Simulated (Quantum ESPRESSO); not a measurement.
# Band gap under strain: 2H-WSSe monolayer

Runs of 2H-WSSe monolayer, by PBE in Quantum ESPRESSO; each point is a run of its own. Spin–orbit coupling is left out.

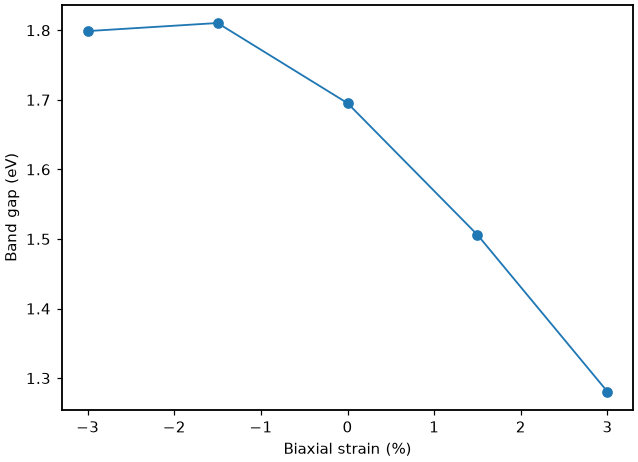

The gap is 1.70 eV in the starting cell, from which the strain counts, 1.80 eV at −3 % and 1.28 eV at +3 %. It is widest at -1.5 %. The gaps are taken between the mesh's k-points, so a finer mesh can make them a little smaller.

| Biaxial strain (%) | Band gap (eV) |
| --- | --- |
| −3 | 1.80 |
| −1.5 | 1.81 |
| 0 | 1.70 |
| 1.5 | 1.51 |
| 3 | 1.28 |

Unless a measurement is named, the values are calculated.

Run time: 9.1 min on 2 MPI ranks of Arm Neoverse N1, shared host (Quantum ESPRESSO, whole script of 5 runs, PBE, WSeS, k-mesh 12×12×1, cutoff 40 Ry).

[This study's Quantum ESPRESSO runs used version 7.5.]
